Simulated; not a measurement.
IrSeS (slab)

Input file:

```
crystal:
  lattice:
    - [3.3302912108, 0.0, 0.0]
    - [-1.6651456054, 2.8841167906, 0.0]
    - [0.0, 0.0, 23.6794256309]
  atoms:
    - { symbol: Ir, position: [0.0, 0.0, 0.2673856239] }
    - { symbol: S, position: [0.3333333333, 0.6666666667, 0.3200280497] }
    - { symbol: Se, position: [0.3333333333, 0.6666666667, 0.1900383933] }
    - { symbol: Ir, position: [0.0, 0.1666666667, 0.5393917294] }
    - { symbol: S, position: [0.3333333333, 0.8333333333, 0.5919795263] }
    - { symbol: Se, position: [0.3333333333, 0.8333333333, 0.4616626769] }
basis:
  ecutwfc: 420
kpoints:
  mp_grid: { grid: [12, 12, 1] }
hamiltonian:
  xc: pbe
  dispersion: d3bj
scf:
  occupations: { method: gaussian, width: 0.1 }
output:
  forces: true
  eigenvalues: true
  write_density: true
  write_potential: true
  elf: true
  volumetric_format: npy
relax:
  adjacent_minimum: "off"
  f_tol: 0.003
  max_steps: 20
  constraints: [{ site: 2 }, { sites: [0, 1, 3, 4, 5], fix: xy }]
efield:
  axis: 3
  dipole_correction: true
  ramp_width: 0.04
```

Command:

```sh
dft run input.yaml --threads 1 --pin off --max-ram 3072MiB --backend cpu --events-out ev --progress --plain --runs-dir out
```

The fields are those of the relaxed geometry.

Computed without spin polarisation.

Method: DFT PBE+D3(BJ), scalar-relativistic, plane waves, PAW.

In a PAW calculation such maps are meaningful between the atoms, not at the nuclei.

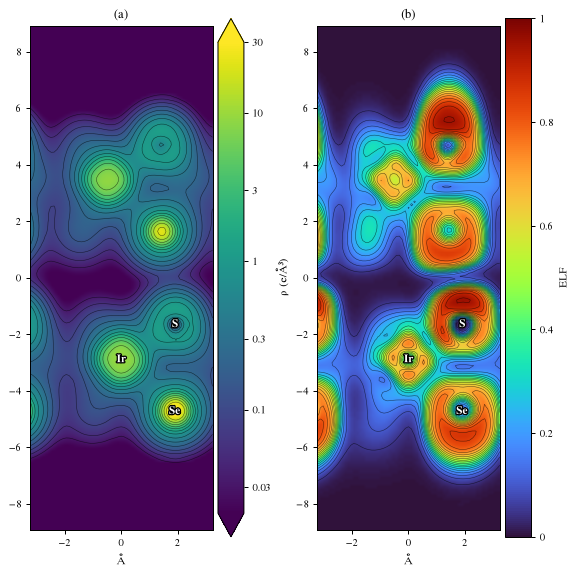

Figure 1. (a) valence charge density (pseudo); (b) ELF on the (110) plane of the calculation cell, a cut from vacuum to vacuum.

What does the map show?

- The section cuts through Ir, S and Se sites.
- Atoms just off the plane (Ir, 0.3 Å away, S, 0.3 Å away and Se, 0.3 Å away) can leave unmarked features too.
- Ir–S (2.29 Å): ρ is about 0.81 e/Å³ halfway; the ELF peaks at about 0.85 in the valence shell of S, 0.8 Å from its nucleus, and is about 0.45 at the midpoint.
- Ir–Se (2.66 Å): the density is about 0.44 e/Å³ at the midpoint; the ELF is about 0.45 at the midpoint and 0.30 at its lowest between the atoms.
- The density dies away to nearly zero in the vacuum.
- The features right at Ir lie inside the PAW spheres, where the map follows smoothed inner orbitals and isn't to be read closely.

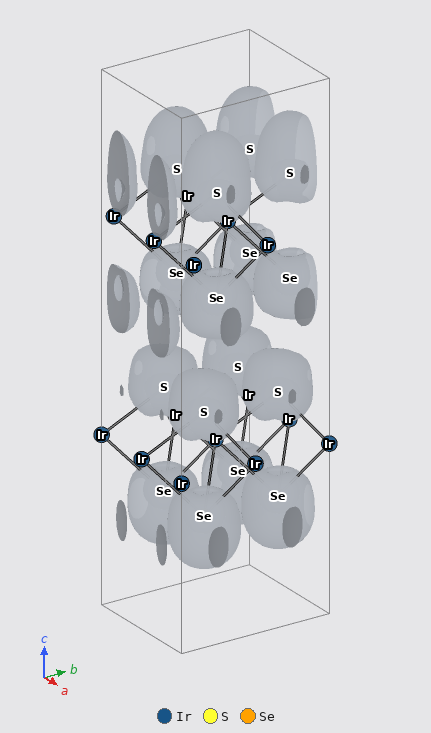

Figure 2. Isosurface of the electron localisation function at 0.7 (grey), seen slightly off an axis. Only the valence region is drawn (cores and ρ < 0.01 e/Å³ removed). Sticks mark near contacts.

Describe the localisation domains.

The surface consists of two regions wrapped around S (the valence shell of each) and two regions wrapped around Se (the valence shell of each), counted in one cell of 6 atoms. Counts are for one cell; the picture repeats the cell along the surface.

Does the calculation give a band gap?

It is metallic or semimetallic at this level of theory: no gap opens.

Run time: the PBE+D3(BJ) relaxation behind this (6 atoms in its input) needed 6.8 min on one thread of Arm Neoverse V1, with a peak memory of 0.82 GiB. The host was shared, so the time is rough. The program was a development build.
